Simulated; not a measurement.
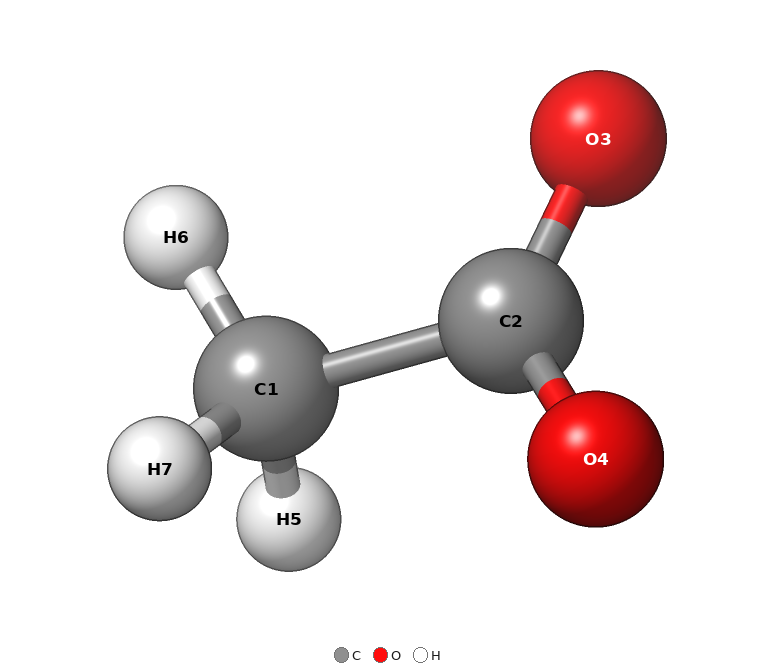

Numbered structure. State: charge −1, singlet. The geometry was computed by an optimisation with PBE0-D4/def2-TZVPD. No frequency run is at hand to confirm it as a minimum.

What are the angles C2–C1–H5, C2–C1–H6, C2–C1–H7, H5–C1–H6, H5–C1–H7, H6–C1–H7, C1–C2–O3, C1–C2–O4, O3–C2–O4?

| angle | degrees |
| --- | --- |
| C2–C1–H5 | 108.5 |
| C2–C1–H6 | 111.4 |
| C2–C1–H7 | 110.8 |
| H5–C1–H6 | 108.2 |
| H5–C1–H7 | 107.5 |
| H6–C1–H7 | 110.4 |
| C1–C2–O3 | 115.8 |
| C1–C2–O4 | 115.3 |
| O3–C2–O4 | 128.8 |

Cost: the PBE0-D4/def2-TZVPD relaxation behind this (7 atoms in its input) took 16 s of wall time on one NVIDIA H100 GPU, with 2 threads of AMD EPYC 7R13. The host and GPU were shared, and the program was a development build.
